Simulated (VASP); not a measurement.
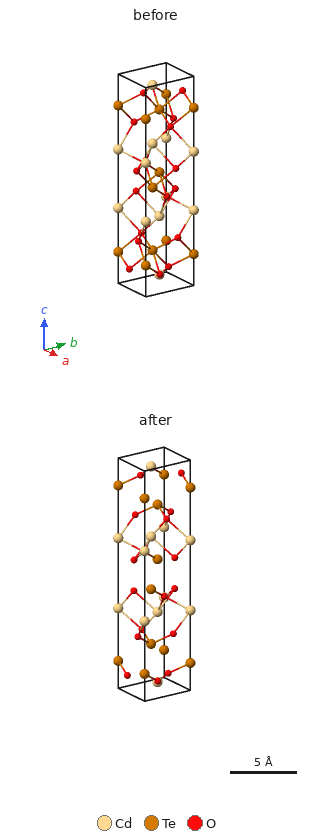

The structure of solid CdTeO3 (a generated structure, set up in R-3) before (top) and after (bottom) a relaxation, at one scale.

The picture is a ball-and-stick view of the conventional cell (3 times the calculation's cell), seen slightly off an axis. Lengths and directions refer to the drawn axes.

The run lets cell and atoms move.

Computed with VASP, Kohn-Sham DFT of a periodic cell, PBE, VASP PAW PBE potentials, recommended.

Input
```
PREC = Normal
ENCUT = 520
EDIFF = 1E-4
ISMEAR = 0
SIGMA = 0.15
LREAL = Auto
LASPH = T
NELM = 60
ALGO = Fast
ISIF = 3
LWAVE = F
LCHARG = F
GGA = PE
IBRION = 2
NSW = 24
EDIFFG = -0.08
```

Run as
```bash
cat potpaw_PBE.64/Cd/POTCAR potpaw_PBE.64/Te/POTCAR potpaw_PBE.64/O/POTCAR > POTCAR
mpirun -np 1 vasp_std > vasp.out
```

Summarise the run.

Answer. The relaxation stopped without meeting its thresholds, so the last structure isn't shown to be converged. Over 23 geometry steps the energy falls by 1.770 eV per cell of the calculation. Largest force component: 0.49 eV/Å at the start, 0.35 eV/Å at the end. The pressure goes from −8.35 to 1.42 GPa. The largest moves relative to the cell, 0.56 Å, are those of Te atoms. Largest moves by element: Te 0.56 Å, O 0.32 Å, Cd 0.22 Å. The drawn cell changes as follows: a = b 5.850 → 5.592 Å (−4.4 %), c 16.300 → 17.941 Å (+10.1 %); the volume changes by +0.6 %. Near-neighbour distances that change, for instance: O–Te 2.387 → 3.160 Å, O–Te 2.183 → 1.905 Å, Cd–O 2.610 → 2.438 Å, Cd–O 2.335 → 2.272 Å. Bonds break: O–Te (2.39 → 3.16 Å). Bond angles that change, for instance: O–Cd–O 74.1° → 83.4°, O–Cd–O 159.6° → 166.1°, O–Cd–O 89.0° → 82.9°. The space group stays R-3 (No. 148). It ran on 1 thread of Intel(R) Xeon(R) Platinum 8259CL CPU @ 2.50GHz (Skylake/Cascade Lake), on a shared host.

Limits of the set-up: layers or molecules are held without a dispersion correction, so their spacing is unreliable.

The PBE cell relaxation behind this (10 atoms in its input) lasted 7.4 min of wall time on one MPI rank of Intel Xeon Platinum 8259CL (Skylake/Cascade Lake). The machine was shared with other jobs.
